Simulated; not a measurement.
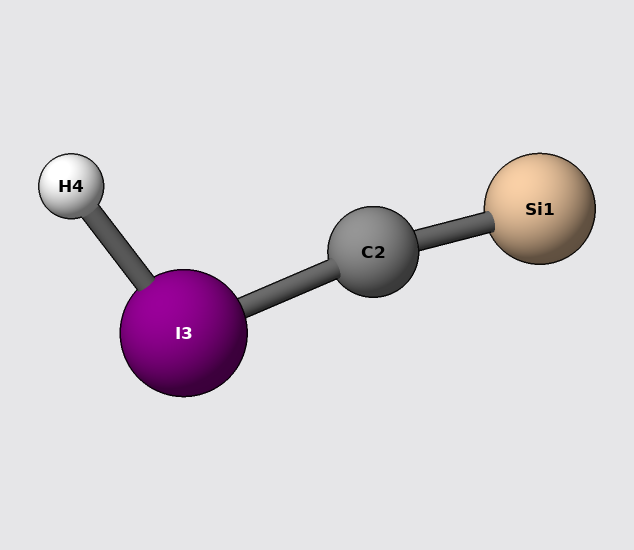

The questions are on Mulliken charges. The geometry was computed by an optimisation with PBE-D4/def2-SVP. No frequency run is at hand to confirm it as a minimum. Method: RKS PBE-D4/def2-SVP, core potentials on I.

Give the Mulliken charges atom by atom.

```json
{"atom": "Si1", "value (e)": "0.03"}
{"atom": "C2", "value (e)": "−0.47"}
{"atom": "I3", "value (e)": "0.41"}
{"atom": "H4", "value (e)": "0.03"}
```

Mulliken values depend strongly on the basis set and can even reverse the polarity of a bond.

Timing: the run behind this (4 atoms in its input) took 13 s (wall time) on 2 threads of Arm Neoverse V2. The host was shared, so the time is rough. The program was a development build.
